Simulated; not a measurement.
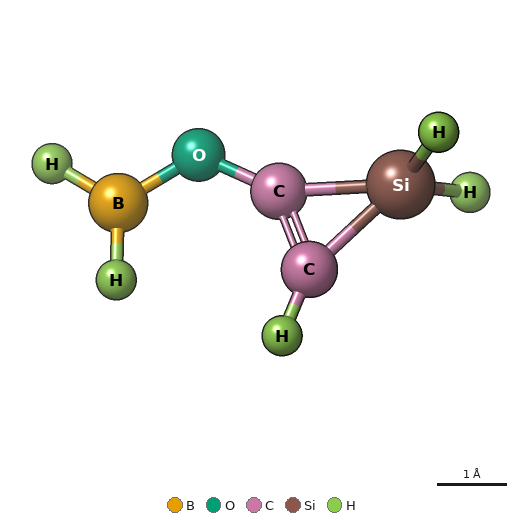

The picture shows the input geometry.

Input:

```yaml
crystal:
  periodic: [false, false, false]
  atoms:
    - {symbol: B, position_ang: [-1.792661, 1.206579, 0.399471]}
    - {symbol: O, position_ang: [-0.473738, 1.281651, 0.078807]}
    - {symbol: C, position_ang: [0.290872, 0.174937, -0.073360]}
    - {symbol: C, position_ang: [0.159077, -1.146660, -0.004630]}
    - {symbol: Si, position_ang: [1.855516, -0.638319, -0.425666]}
    - {symbol: H, position_ang: [-2.361157, 2.250307, 0.505990]}
    - {symbol: H, position_ang: [-2.321052, 0.144932, 0.558401]}
    - {symbol: H, position_ang: [-0.617533, -1.870660, 0.201919]}
    - {symbol: H, position_ang: [2.387364, -0.760290, -1.805576]}
    - {symbol: H, position_ang: [2.956413, -0.693676, 0.567744]}
basis:
  gaussian: {orbitals: def2-SVP}
hamiltonian: {xc: {name: r2SCAN}, dispersion: d3bj}
md: {timestep: 1 fs, n_steps: 50, ensemble: nvt_langevin, temperature: 300, initial_velocities: maxwell_boltzmann, friction: 0.01, seed: 783}
```

It was started with:

```sh
dft run in.yaml --threads 2 --pin off --events-out ev --progress --plain --max-ram 4352MiB
```

Output (its end):

```
mean field -12744.75634086 eV, -468.3611568203 hartree, gradient 1.2e-5 eV, S^2 0.000000; 1 other end points of the search recorded, 0 dependent functions left out
the calculation of the forces begins
reference -12744.75635209 eV, -468.3611572332 hartree; 22, 22 occupied and 77, 77 virtual orbitals, 1099 factors
md step    50: t =    50.00 fs  T =   210.7 K  F+E_penalty+E_count = -12744.81257951 eV  E_kin = 0.272300 eV  (29 SCF iters)
Total energy: -12744.81259074 eV, -468.3632239656 hartree
Atom 0 at    -1.774809     1.270390     0.584289 Å, force     1.122709     0.682882    -0.660214 eV/Å
Atom 1 at    -0.407871     1.308498     0.316088 Å, force    -0.658437    -0.206449    -0.597220 eV/Å
Atom 2 at     0.324191     0.199025     0.004461 Å, force     0.341906    -0.022024     0.589269 eV/Å
Atom 3 at     0.182134    -1.136911     0.053717 Å, force    -0.935375    -0.041048     0.261989 eV/Å
Atom 4 at     1.877029    -0.672199    -0.460979 Å, force     0.207667    -0.068474    -0.457404 eV/Å
Atom 5 at    -2.391453     2.272802     0.295428 Å, force     0.160016    -0.018121     0.321542 eV/Å
Atom 6 at    -2.280350     0.294950     0.999875 Å, force    -0.314957    -0.745343     0.266790 eV/Å
Atom 7 at    -0.671832    -1.784779     0.361591 Å, force     0.676786     0.127909    -0.242582 eV/Å
Atom 8 at     2.368327    -0.880263    -1.900754 Å, force    -0.312476     0.214178     0.611934 eV/Å
Atom 9 at     3.064317    -0.810208     0.459827 Å, force    -0.287840     0.076490    -0.094105 eV/Å
Dipole moment:    -0.038808    -0.149815     0.035020 e Å
```

The run converged.

Cost: the run behind this (10 atoms in its input) took 4.2 min of wall time on 2 threads of Arm Neoverse N1. The host was shared with other jobs. The program was a development build.
